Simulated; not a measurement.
```xyz
8
charge 0, multiplicity 1
Cl   -1.8336   -0.9882    0.2212
C    -0.4231   -0.2317   -0.5529
H     0.0336   -0.9781   -1.2037
H    -0.7893    0.5974   -1.1577
C     0.5849    0.2489    0.4504
F     0.0890    1.3087    1.1734
H     1.4819    0.5897   -0.0797
H     0.8566   -0.5468    1.1491
```

The geometry was computed by an optimisation with PBE0-D4/def2-TZVP.

What structure does this define?

Formula C₂H₄ClF. This geometry has C1 symmetry. Coordination: 2 C tetrahedral.

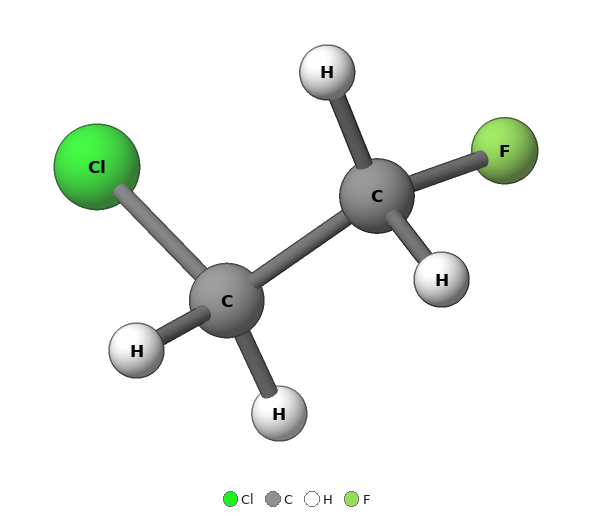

The PBE0-D4/def2-TZVPP run behind this (8 atoms in its input) took 2.3 s (wall time) on 2 threads of Arm Neoverse V2. The host was shared, and the program was a development build.
